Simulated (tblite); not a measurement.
**SnIF3 (SMILES [F][Sn]([F])([F])[I]) at GFN1-xTB**

What is the electronic atomisation energy of SnIF3 at GFN1-xTB? The job is set up through a Python script.

The calculation is run with tblite 0.8.0.

17 further runs of the same task are left out: 17 set aside as unsound or not needed.

## Step 1: The structure to begin with

SnIF3: 5 atoms, total charge 0, spin state singlet. As SMILES, `[F][Sn]([F])([F])[I]`. The shape is that of a PBE0-D4/def2-TZVP optimisation.

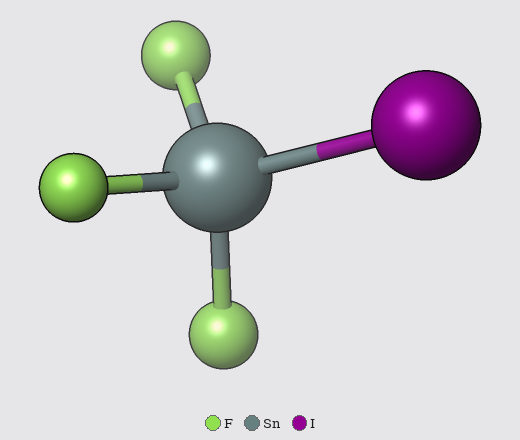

Viewed from a chosen angle; fluorine green, tin teal, iodine purple.

## Step 2: Energy and gradient at GFN1-xTB

run.py reads:

```python
import json
import numpy as np
from tblite.interface import Calculator

symbols = ["F", "Sn", "F", "F", "I"]
numbers = np.array([9, 50, 9, 9, 53])
positions = np.array([  # bohr
    [-1.586614, -1.033680, 3.076852],
    [0.029858, -0.167997, 0.016252],
    [3.405664, -1.267061, 0.370575],
    [-1.413326, -2.288836, -2.463636],
    [-0.341285, 4.618491, -1.078278],
])

calculator = Calculator("GFN1-xTB", numbers, positions, charge=0, uhf=0)
calculator.set("verbosity", 0)
calculator.set("accuracy", 0.1)
calculator.add("spin-polarization", 1.0)
wfn = calculator.singlepoint()

print(f"E(total): {wfn.get('energy') * 2625.4996:.8f} kJ/mol")
eps = np.atleast_2d(wfn.get("orbital-energies")) * 27.211386
occ = np.atleast_2d(wfn.get("orbital-occupations"))
filled = occ.sum(axis=0) if eps.shape[0] == 1 else occ[0]
homo = np.nonzero(filled > 0.5)[0].max()
print("  MO   occupation   energy/eV")
for i in range(max(0, homo - 4), min(eps.shape[1], homo + 5)):
    print(f"{i + 1:4d} {filled[i]:10.4f} {eps[0, i]:12.4f}")
mu = wfn.get("dipole") * 2.541746
print(f"Dipole moment: {np.linalg.norm(mu):.4f} D, components " + " ".join(f"{c:.4f}" for c in mu))
q = wfn.get("charges")
g = wfn.get("gradient")
print("atom     charge      dE/dx        dE/dy        dE/dz   (Eh/bohr)")
for i, s in enumerate(symbols):
    print(f"{s:<2}{i + 1:<3} {q[i]:9.4f} {g[i, 0]:12.7f} {g[i, 1]:12.7f} {g[i, 2]:12.7f}")
print(f"gradient norm {np.linalg.norm(g):.6f} Eh/bohr")
out = {k: np.asarray(wfn.get(k)).tolist() for k in ("energy", "gradient", "charges", "dipole", "orbital-energies", "orbital-occupations")}
out.update(symbols=symbols, positions=(positions * 0.529177210903).tolist())
json.dump(out, open("results.json", "w"))
```

Launch:

```console
python run.py
```

The program printed:

```text
E(total): -57577.09869970 kJ/mol
  MO   occupation   energy/eV
  12     1.0000     -14.5525
  13     1.0000     -14.5339
  14     1.0000     -14.3244
  15     1.0000     -13.7608
  16     1.0000     -13.7608
  17     0.0000     -10.8747
  18     0.0000      -5.4334
  19     0.0000      -5.4333
  20     0.0000      -4.0098
Dipole moment: 5.3722 D, components -0.4040 5.2220 -1.1950
atom     charge      dE/dx        dE/dy        dE/dz   (Eh/bohr)
F 1     -0.2729    0.0002989    0.0006143   -0.0007300
Sn2      0.6759   -0.0010891    0.0142058   -0.0032377
F 3     -0.2729   -0.0007312    0.0006575   -0.0001718
F 4     -0.2729    0.0002570    0.0008571    0.0004007
I 5      0.1429    0.0012645   -0.0163347    0.0037388
gradient norm 0.022335 Eh/bohr
```

It took 0.33 s on 1 thread of Intel Xeon at 2.50GHz (Skylake/Cascade Lake), shared host.

## Step 3: The F atom: a single-point energy at GFN1-xTB

geom.xyz reads:

```xyz
1

F      0.000000     0.000000     0.000000
```

script.py reads:

```python
# GFN1-xTB single point
import json
import numpy as np
from tblite.interface import Calculator
from tblite.interface import symbols_to_numbers

symbols = list(map(str, np.loadtxt("geom.xyz", skiprows=2, usecols=0, dtype=str, ndmin=1)))
numbers = np.array(symbols_to_numbers(symbols))
positions = np.loadtxt("geom.xyz", skiprows=2, usecols=(1, 2, 3), ndmin=2) / 0.52917721

calc = Calculator("GFN1-xTB", numbers, positions, charge=0, uhf=1)
calc.set("verbosity", 0)
calc.set("accuracy", 0.1)
calc.add("spin-polarization", 1.0)
result = calc.singlepoint()

print(f"total energy: {result.get('energy'):.8f} Eh")
eps = np.atleast_2d(result.get("orbital-energies")) * 27.211386
occ = np.atleast_2d(result.get("orbital-occupations"))
filled = occ.sum(axis=0) if eps.shape[0] == 1 else occ[0]
homo = np.nonzero(filled > 0.5)[0].max()
print(f"HOMO {eps[0, homo]:.4f} eV")
if homo + 1 < eps.shape[1]:
    print(f"LUMO {eps[0, homo + 1]:.4f} eV, gap {eps[0, homo + 1] - eps[0, homo]:.4f} eV")
mu = result.get("dipole") * 2.541746
print(f"|mu|: {np.linalg.norm(mu):.4f} D, components " + " ".join(f"{c:.4f}" for c in mu))
q = result.get("charges")
print("Charges:", " ".join(f"{s}{i + 1}={c:+.4f}" for i, (s, c) in enumerate(zip(symbols, q))))
out = {k: np.asarray(result.get(k)).tolist() for k in ("energy", "gradient", "charges", "dipole", "orbital-energies", "orbital-occupations")}
out.update(symbols=symbols, positions=(positions * 0.529177210903).tolist())
json.dump(out, open("results.json", "w"))
```

Launch:

```console
python script.py
```

The program printed:

```text
total energy: -5.01190735 Eh
HOMO -18.0887 eV
|mu|: 0.0000 D, components 0.0000 0.0000 0.0000
Charges: F1=+0.0000
```

Wall time 0.36 s (1 thread of Intel Xeon at 2.50GHz (Skylake/Cascade Lake), shared host).

## Step 4: The I atom: a single-point energy at GFN1-xTB

script.py reads:

```python
import json
import numpy as np
from tblite.interface import Calculator

symbols = ["I"]
numbers = np.array([53])
positions = np.array([
    [0.000000, 0.000000, 0.000000],
]) / 0.5291772

tb = Calculator("GFN1-xTB", numbers, positions, charge=0, uhf=1)
tb.set("verbosity", 0)
tb.set("accuracy", 0.1)
tb.add("spin-polarization", 1.0)
res = tb.singlepoint()

print(f"E(total): {res.get('energy'):.8f} Eh")
eps = np.atleast_2d(res.get("orbital-energies")) * 27.211386
occ = np.atleast_2d(res.get("orbital-occupations"))
filled = occ.sum(axis=0) if eps.shape[0] == 1 else occ[0]
homo = np.nonzero(filled > 0.5)[0].max()
print(f"HOMO {eps[0, homo]:.4f} eV")
if homo + 1 < eps.shape[1]:
    print(f"LUMO {eps[0, homo + 1]:.4f} eV, gap {eps[0, homo + 1] - eps[0, homo]:.4f} eV")
mu = res.get("dipole") * 2.541746
print(f"dipole: {np.linalg.norm(mu):.4f} D, components " + " ".join(f"{c:.4f}" for c in mu))
q = res.get("charges")
print("Charges:", " ".join(f"{s}{i + 1}={c:+.4f}" for i, (s, c) in enumerate(zip(symbols, q))))
out = {k: np.asarray(res.get(k)).tolist() for k in ("energy", "gradient", "charges", "dipole", "orbital-energies", "orbital-occupations")}
out.update(symbols=symbols, positions=(positions * 0.529177210903).tolist())
json.dump(out, open("results.json", "w"))
```

Run the same way, it converges to -3.89149 Eh (log not shown).

## Step 5: The Sn atom: the energy at GFN1-xTB

molecule.xyz reads:

```xyz
1
start geometry
Sn     0.000000     0.000000     0.000000
```

run.py reads:

```python
# GFN1-xTB single point
import json
import numpy as np
from tblite.interface import Calculator
from tblite.interface import symbols_to_numbers

symbols = list(map(str, np.loadtxt("molecule.xyz", skiprows=2, usecols=0, dtype=str, ndmin=1)))
numbers = np.array(symbols_to_numbers(symbols))
positions = np.loadtxt("molecule.xyz", skiprows=2, usecols=(1, 2, 3), ndmin=2) / 0.52917721

calculator = Calculator("GFN1-xTB", numbers, positions, charge=0, uhf=2)
calculator.set("accuracy", 0.1)
calculator.add("spin-polarization", 1.0)
res = calculator.singlepoint()

print(f"Energy: {res.get('energy') * 2625.4996:.8f} kJ/mol")
eps = np.atleast_2d(res.get("orbital-energies")) * 27.211386
occ = np.atleast_2d(res.get("orbital-occupations"))
filled = occ.sum(axis=0) if eps.shape[0] == 1 else occ[0]
homo = np.nonzero(filled > 0.5)[0].max()
print(f"HOMO {eps[0, homo]:.4f} eV")
if homo + 1 < eps.shape[1]:
    print(f"LUMO {eps[0, homo + 1]:.4f} eV, gap {eps[0, homo + 1] - eps[0, homo]:.4f} eV")
mu = res.get("dipole") * 2.541746
print(f"|mu|: {np.linalg.norm(mu):.4f} D, components " + " ".join(f"{c:.4f}" for c in mu))
q = res.get("charges")
print("Charges:", " ".join(f"{s}{i + 1}={c:+.4f}" for i, (s, c) in enumerate(zip(symbols, q))))
out = {k: np.asarray(res.get(k)).tolist() for k in ("energy", "gradient", "charges", "dipole", "orbital-energies", "orbital-occupations")}
out.update(symbols=symbols, positions=(positions * 0.529177210903).tolist())
json.dump(out, open("results.json", "w"))
```

Launch:

```console
python run.py
```

The program printed:

```text
------------------------------------------------------------
  cycle        total energy    energy error   density error
------------------------------------------------------------
      1     -2.362782312128  -2.3627823E+00   8.1649658E-01
      2     -2.362782312128   0.0000000E+00   4.8989795E-01
      3     -2.362782312128   0.0000000E+00   2.9390938E-05
      4     -2.362782312128   0.0000000E+00   9.1374525E-14
------------------------------------------------------------

 total:                                   0.001 sec
Energy: -6203.48401538 kJ/mol
HOMO -8.2755 eV
LUMO -2.4024 eV, gap 5.8731 eV
|mu|: 0.0000 D, components 0.0000 0.0000 0.0000
Charges: Sn1=+0.0000
```

It took 0.37 s on 1 thread of Intel Xeon at 2.50GHz (Skylake/Cascade Lake), shared host.

## Step 6: Results

At GFN1-xTB:

```
                                      quantity         value
                        molecule: total energy  -21.92996 Eh
                       molecule: dipole moment        5.37 D
                         molecule: HOMO energy     -13.76 eV
                         molecule: LUMO energy     -10.87 eV
                       molecule: HOMO–LUMO gap       2.89 eV
            molecule: largest force on an atom    0.864 eV/Å
                          F atom: total energy   -5.01191 Eh
                         F atom: dipole moment        0.00 D
 F atom: HOMO energy (as the program lists it)     -18.09 eV
              F atom: largest force on an atom    0.000 eV/Å
                          I atom: total energy   -3.89149 Eh
                         I atom: dipole moment        0.00 D
 I atom: HOMO energy (as the program lists it)     -11.92 eV
 I atom: LUMO energy (as the program lists it)      -2.25 eV
              I atom: largest force on an atom    0.000 eV/Å
                         Sn atom: total energy   -2.36278 Eh
                        Sn atom: dipole moment        0.00 D
Sn atom: HOMO energy (as the program lists it)      -8.28 eV
Sn atom: LUMO energy (as the program lists it)      -2.40 eV
             Sn atom: largest force on an atom    0.000 eV/Å
                 electronic atomisation energy     17.414 eV
```

In words: Taking the molecule apart into free atoms costs 17.41 eV (1680 kJ/mol), before zero-point energy and without spin-orbit coupling. The largest force (molecule) is 0.86 eV/Å: the shape isn't a stationary point for this species at this level. Tight-binding and semi-empirical models aren't fitted to free atoms, so this value can be far from the true one. Mulliken charges (molecule) run from -0.27 on F1 to +0.68 on Sn2.
